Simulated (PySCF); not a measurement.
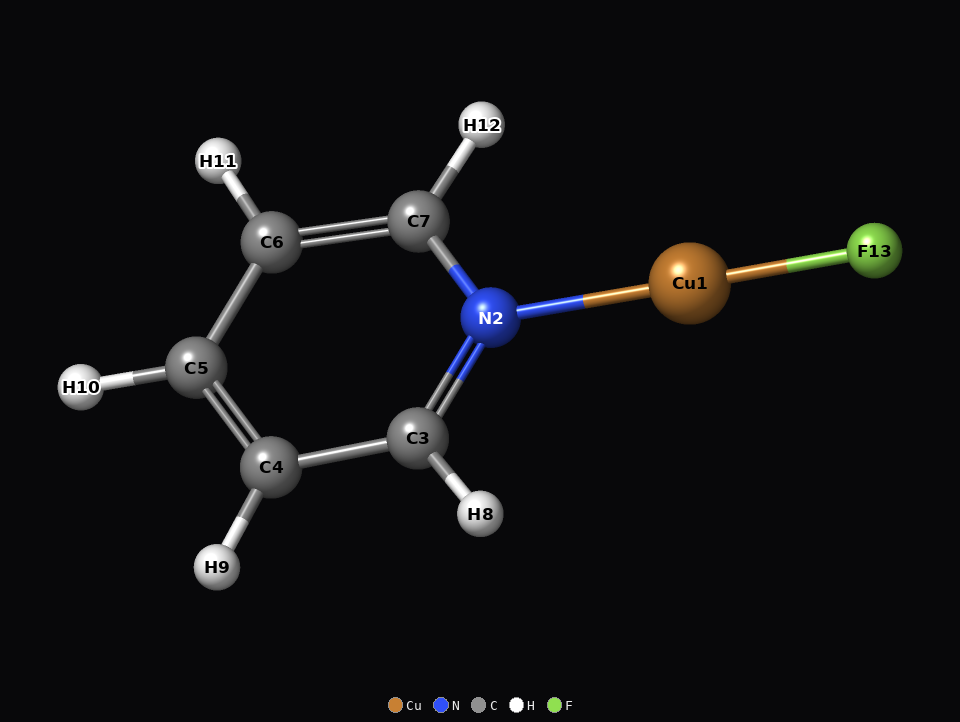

Charge 0, singlet. The computed structure is the end point of a PBE0-D3(BJ)/def2-SVP optimisation. No frequency run is at hand to confirm it as a minimum. Other spin states may lie lower. Method: delta-SCF UKS SCAN, pcX-2 on the ionised atom (unc-x2c-TZVPall on a metal), pcseg-1 elsewhere, spin-free X2C (PySCF 2.14.0).

Give the core-electron binding energies (to vacuum; p and d levels without spin–orbit splitting) of Cu1 2p, N2 1s, C3 1s, C4 1s, C5 1s, F13 1s.

| atom | level | binding energy (eV) |
| --- | --- | --- |
| Cu1 | 2p | 944.4 |
| N2 | 1s | 406.4 |
| C3 | 1s | 292.0 |
| C4 | 1s | 291.4 |
| C5 | 1s | 291.2 |
| F13 | 1s | 688.2 |

Timing: the PySCF run behind this (13 atoms in its input) took 2.8 min on one thread of Intel Xeon at 2.7 GHz, with a peak memory of 0.73 GiB. The host was shared with other jobs.
